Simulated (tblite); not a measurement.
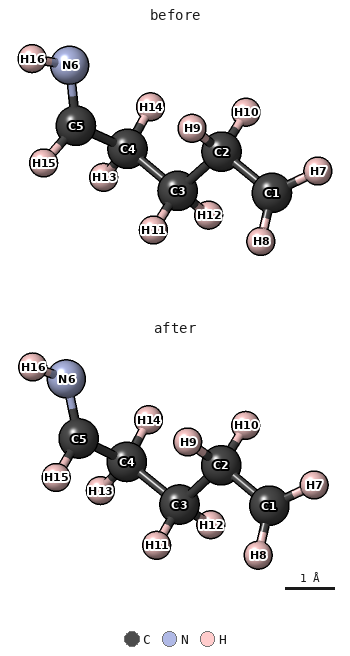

The structure of C$_{5}$H$_{10}$N (multiplicity 2) before (top) and after (bottom) a relaxation, at one scale.

A ball-and-stick model, seen from a free direction.

Computed with tblite 0.8.0, GFN2-xTB geometry optimisation, gas phase. 

Q: Summarise the run.

A: The energy falls by 0.103 eV in 53 geometry steps. The largest move after the best rigid fit is that of H15, 0.35 Å. By element the largest moves are H 0.35 Å, N 0.13 Å, C 0.10 Å. Some distances before and after: C5–N6 1.283 → 1.254 Å, C1–H7 1.092 → 1.072 Å, C3–C4 1.511 → 1.530 Å, C2–H10 1.110 → 1.094 Å. Bond angles that change, for instance: C5–N6–H16 111.0° → 115.9°, N6–C5–H15 120.4° → 124.8°, C4–C5–H15 117.7° → 114.5°.

The GFN2-xTB geometry optimisation behind this (16 atoms in its input) took 0.25 s on one thread of Arm Neoverse V1, with a peak memory of 0.17 GiB. The host was shared with other jobs, which can slow a run.
